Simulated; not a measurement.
Consider 1 ML Ni on Cu(111), fcc site, 2 substrate layers.

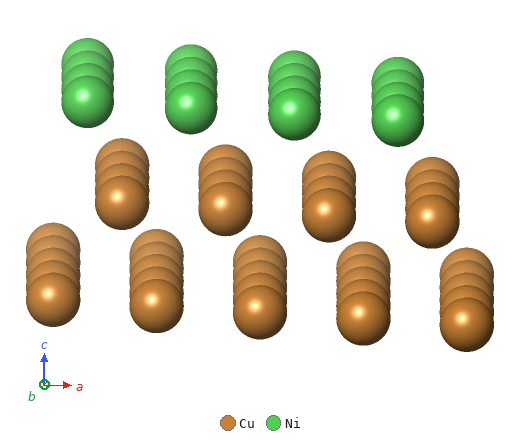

The structure (copper orange, nickel green). 4×4×1 cells are drawn. Some periodic images of atoms are drawn too.

The cell holds 3 atoms: 2 Cu and 1 Ni. Its edges and angles: a = 2.556 Å, b = 2.556 Å, c = 18.127 Å, α = 90.0°, β = 90.0°, γ = 120.0°. pseudomorphic film on a typed substrate lattice, hard-sphere layer spacings, unrelaxed, 14 A of vacuum. Vacuum lies along c.

```xyz
3
Lattice="2.5562 0.0000 0.0000 -1.2781 2.2137 0.0000 0.0000 0.0000 18.1274" Properties=species:S:1:pos:R:3
Cu    0.0000    0.0000    7.0000
Cu    1.2781    0.7379    9.0871
Ni    0.0000    1.4758   11.1274
```

Level of theory: PBE; plane-wave spin-polarised DFT, collinear, PAW, self-consistent single point; PAW set soft_1. Settings: cutoff 420 eV, 20×20×1 k-mesh, Fermi-Dirac occupations, smearing width 0.05 eV, search for lower states off, initial order ferro +, supercell matrix ([1, 0, 0], [0, 1, 0], [0, 0, 1]), start orbitals atoms, PAW set soft 1, starting moments 0 0 1 μB. The run is spin-polarised. Functional: PBE. The program's own search for lower states was off in the run that this rests on.

**Question.** Give the site moment at this level of theory.

The site moments add up to 0.45 μB, near the cell's 0.41 μB; the space between the atoms is polarised against them. Of the site moment by atom, the largest in size is 0.450 μB, on Ni3.

Site moment by atom:

| atom | site moment (μB) |
| --- | --- |
| Cu1 | 0.003 |
| Cu2 | -0.004 |
| Ni3 | 0.450 |

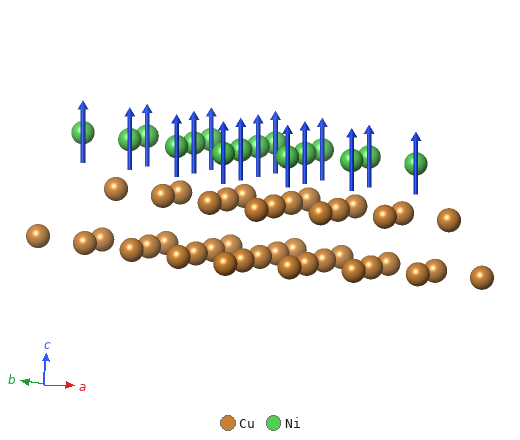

Site moment as arrows, the longest 0.450 μB. Up and down stand for the sign. Arrows give size and sign along the axis of quantisation, drawn up and down the page. 4×4×1 cells are drawn.

[Logs and program files are shortened in this print: banners, set-up blocks, solver, clock and traceback lines can be left out without a mark of their own.]

Measured cost: 16 s on 4 threads of Arm Neoverse V2, shared host (SCF, PBE, spin-polarised, Cu2Ni, 3 atoms, k-mesh 20×20×1, cutoff 420 eV).

[Logs are printed without paths, hosts, clocks, repeated set-up lines and the standing remarks that a program may print on its own settings, such as how far it seeks lower states.]

[Hosts, paths, dates, database ids (printed as entryN), source tags and the programs' standing remarks are cut or masked in the printed files.]

[Where a cell is said to come from a database of computed structures, the database is the Materials Project.]
